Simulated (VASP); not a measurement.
```
O H C
1.0
     5.46144    0.00000    0.00000
     0.00000    5.46144    0.00000
     0.00000    0.00000    5.46144
O H C
5 10 1
Direct
  0.70813 0.76487 0.13214
  0.18246 0.12608 0.60387
  0.79662 0.45215 0.65362
  0.50996 0.19403 0.93547
  0.15135 0.45697 0.16779
  0.69317 0.93865 0.07876
  0.81519 0.69354 0.00587
  0.04167 0.24230 0.64485
  0.22406 0.16441 0.43382
  0.65428 0.37576 0.74841
  0.72785 0.53120 0.50833
  0.41526 0.32676 0.00890
  0.37649 0.10697 0.82508
  0.20817 0.82649 0.17281
  0.19914 0.64770 0.47737
  0.18786 0.64593 0.28040
```

Not relaxed (largest force 2.0 eV/Å).

Method: VASP 6.6.1, VASP Kohn-Sham DFT of a periodic cell, PBE with D3(BJ), VASP PAW PBE potentials, recommended.

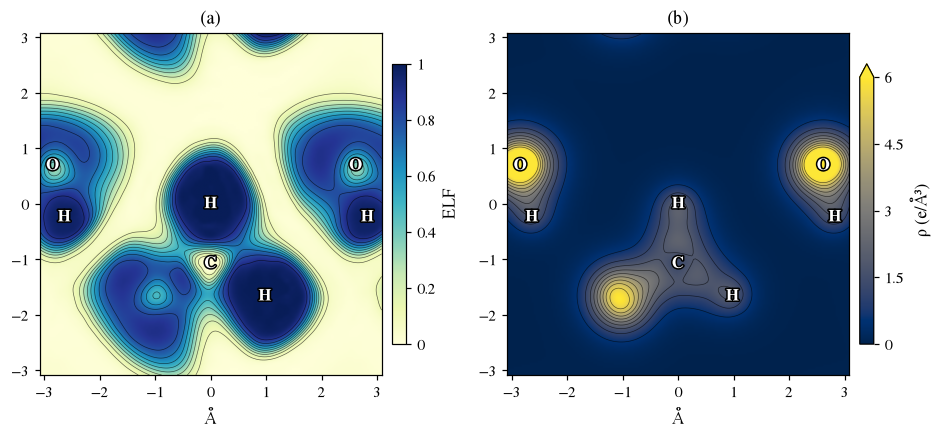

H10CO5 (amorphous cell). (a) electron localisation function; (b) valence charge density (pseudo) on the (100) plane of the calculation cell.

The density is the valence pseudo-density of a PAW calculation; it isn't the true density close to the nuclei.

What do the fields say about this system?

- Atoms in the plane: O, H and C.
- Atoms just off the plane (O, 0.3 Å away) can leave unmarked features too.
- O–H (0.98 Å): the density is about 3.6 e/Å³ at the midpoint; the ELF climbs to about 1 towards the hydrogen, as it does in any bond to H (a covalent bond by its length).
- C–H (1.08 Å): ρ at the midpoint is about 2.2 e/Å³; the ELF is about 1 at the midpoint: an ordinary covalent bond to hydrogen.
- C–H (1.15 Å): ρ is about 1.9 e/Å³ halfway; the ELF is about 1 at the midpoint: a covalent bond by its length.
- The density dies away to nearly zero in the voids.
- The ELF also peaks beside O, away from the bonds: lone-pair regions.

The PBE+D3(BJ) single point behind this (16 atoms in its input) took 21 s on one MPI rank of Intel Xeon Platinum 8488C (Sapphire Rapids). Launch command: `mpirun -np 1 vasp_gam > vasp.out`. The host was shared with other jobs, which can slow a run.
